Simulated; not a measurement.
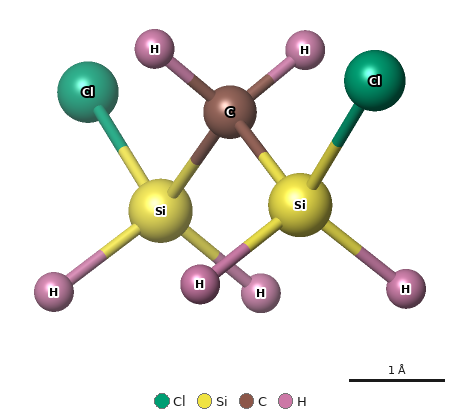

Starting structure of CH6Cl2Si2. Style: ball-and-stick. Shown from a free direction.

The start comes from PBE-D4/def2-SVP.

All numbers below come from an electronic-structure code, RKS PBE0-D4/def2-TZVP.

Input
```yaml
crystal:
  periodic: [false, false, false]
  atoms:
    - {symbol: Cl, position_ang: [-3.031767, -1.393297, 0.505732]}
    - {symbol: Si, position_ang: [-1.372088, -0.671810, -0.531207]}
    - {symbol: C, position_ang: [-0.101011, -0.004192, 0.687084]}
    - {symbol: Si, position_ang: [1.479611, 0.664120, -0.087729]}
    - {symbol: Cl, position_ang: [2.760456, 1.353360, 1.407173]}
    - {symbol: H, position_ang: [-1.837230, 0.414863, -1.456576]}
    - {symbol: H, position_ang: [-0.793230, -1.804345, -1.328729]}
    - {symbol: H, position_ang: [-0.573584, 0.805989, 1.283307]}
    - {symbol: H, position_ang: [0.170028, -0.817187, 1.394864]}
    - {symbol: H, position_ang: [1.173361, 1.812543, -1.004811]}
    - {symbol: H, position_ang: [2.190954, -0.417045, -0.848408]}
basis:
  gaussian: {orbitals: def2-TZVP}
hamiltonian: {xc: pbe0, dispersion: d4}
relax: {f_tol: 0.005, max_steps: 150}
```

Run as
```bash
dft run in.yaml --threads 2 --pin off --events-out ev --progress --plain --max-ram 32768MiB --backend cuda --devices 0, --max-vram 18GiB
```

### Where does the relaxation end?

The largest moves after the best rigid fit, 0.043 Å, are those of Cl1 and Cl5. By element the largest moves are Cl 0.043 Å, H 0.024 Å, Si 0.020 Å, C 0.007 Å. Near-neighbour distances that change, for instance: Cl1–Si2 2.086 → 2.058 Å, C3–Si4 1.883 → 1.861 Å, Si2–H6 1.501 → 1.482 Å, C3–H8 1.111 → 1.095 Å. The energy falls by 1.11 kcal/mol in 4 geometry steps. Largest force component: 0.42 eV/Å at the start, 0.0035 eV/Å at the end. The run took about 13 s of wall time on a shared GPU.

Final geometry:

```xyz
11

Cl   -2.9943   -1.3738    0.4961
Si   -1.3552   -0.6637   -0.5252
C    -0.0996   -0.0051    0.6801
Si    1.4616    0.6562   -0.0871
Cl    2.7260    1.3380    1.3861
H    -1.8261    0.4044   -1.4384
H    -0.7970   -1.7894   -1.3114
H    -0.5656    0.7941    1.2665
H     0.1687   -0.8079    1.3753
H     1.1700    1.7962   -0.9881
H     2.1769   -0.4060   -0.8332
```

Hardware: one NVIDIA H100 GPU, with 2 threads (processor not recorded). The GPU was shared with other jobs. The program was a development build.
